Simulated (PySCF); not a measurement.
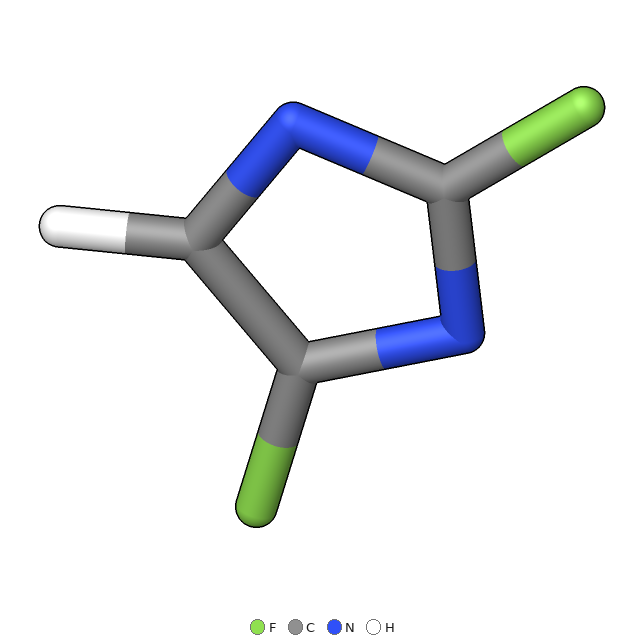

Rendered structure (stick style).

Charge −1, singlet. Computed geometry: GFN2-xTB optimisation. No frequency run is at hand to confirm it as a minimum.

Identify the structure.

The species is C₃HF₂N₂⁻. Its SMILES string is `Fc1cnc(F)[n-]1`. Independent rings (smallest set): 1 of 5 members, 1 of them aromatic. Among its groups: C–F bond. This geometry has Cs symmetry. All atoms lie on one plane. Coordination: 3 C trigonal planar; 2 N bent.

More results for the same structure follow; atom numbers are the same in all pictures, views and colours differ.

Shape

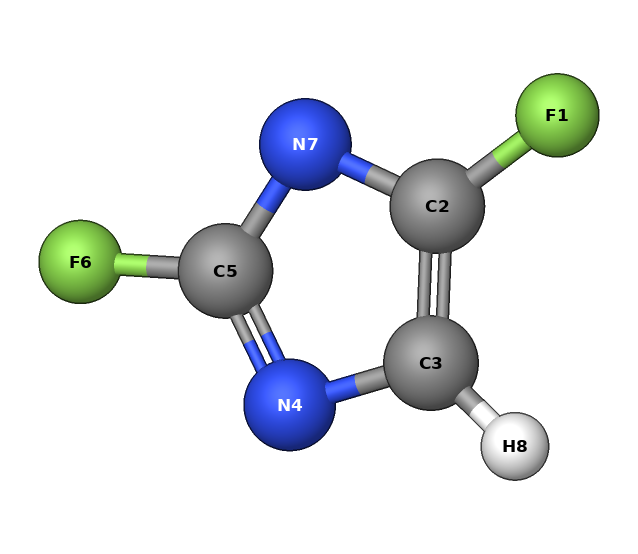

No frequency run is at hand to confirm it as a minimum.

List the bonds and their lengths.

| bond | length (Å) | order |
| --- | --- | --- |
| F1–C2 | 1.369 | single |
| C2–C3 | 1.367 | aromatic |
| C2–N7 | 1.352 | aromatic |
| C3–N4 | 1.368 | aromatic |
| C3–H8 | 1.074 | single |
| N4–C5 | 1.319 | aromatic |
| C5–F6 | 1.358 | single |
| C5–N7 | 1.326 | aromatic |

NMR shielding

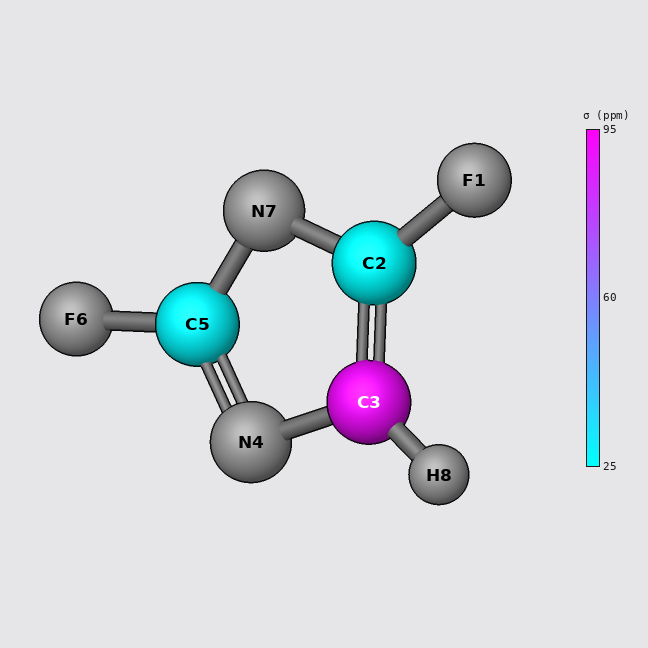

Atoms are coloured by their isotropic NMR shieldings (C only, the others grey). No frequency run is at hand to confirm it as a minimum. Method: GIAO PBE0/pcSseg-1 NMR shielding, non-relativistic, gas phase (PySCF 2.14.0).

List the isotropic NMR shieldings of the C atoms.

```json
{"atom": "C2", "σ (ppm)": "25.5"}
{"atom": "C3", "σ (ppm)": "91.3"}
{"atom": "C5", "σ (ppm)": "26.8"}
```

Quadrupole coupling

No frequency run is at hand to confirm it as a minimum. Electric field gradients from the ground-state density, B3LYP/pcJ-1 (PySCF 2.14.0), non-relativistic apart from any core potentials.

Give the largest field-gradient component, the quadrupole coupling constant and the asymmetry for 14N at N4 (Q = 20.44 mb), 14N at N7 (Q = 20.44 mb), 2H at H8 (Q = 2.86 mb).

| atom | V_zz (a.u.) | e²qQ/h (MHz) | η |
| --- | --- | --- | --- |
| N4 | −0.764 | −3.67 | 0.44 |
| N7 | −0.704 | −3.38 | 0.59 |
| H8 | 0.345 | 0.232 | 0.11 |

Spin–spin coupling

No frequency run is at hand to confirm it as a minimum. Level of theory: B3LYP/pcJ-1 indirect spin-spin coupling, non-relativistic, gas phase (PySCF 2.14.0). Isotopes: 13C, 19F, 1H, 15N.

Give the spin–spin coupling constants of these pairs, with the number of bonds between them: C2/N7, C3/H8, C5/F6, C2/H8, C3/C5, N4/N7, F6/N7, F1/H8, C2/F6, C5/H8.

```tsv
pair	bonds apart	J (Hz)
C2, N7	1	−8.5
C3, H8	1	180.7
C5, F6	1	−256.5
C2, H8	2	9.0
C3, C5	2	6.7
N4, N7	2	−2.4
F6, N7	2	−37.2
F1, H8	3	−10.6
C2, F6	3	4.4
C5, H8	3	17.7
```

Density functionals are unreliable for couplings to fluorine, so those rows may be far off.

Wall-clock times with 8 atoms in the input: PBE0/pcSseg-1 NMR shielding, 7.1 s; B3LYP/pcJ-1 indirect spin-spin coupling, 26 s. They ran on one thread (processor not recorded). Each time covers all that its run computed.
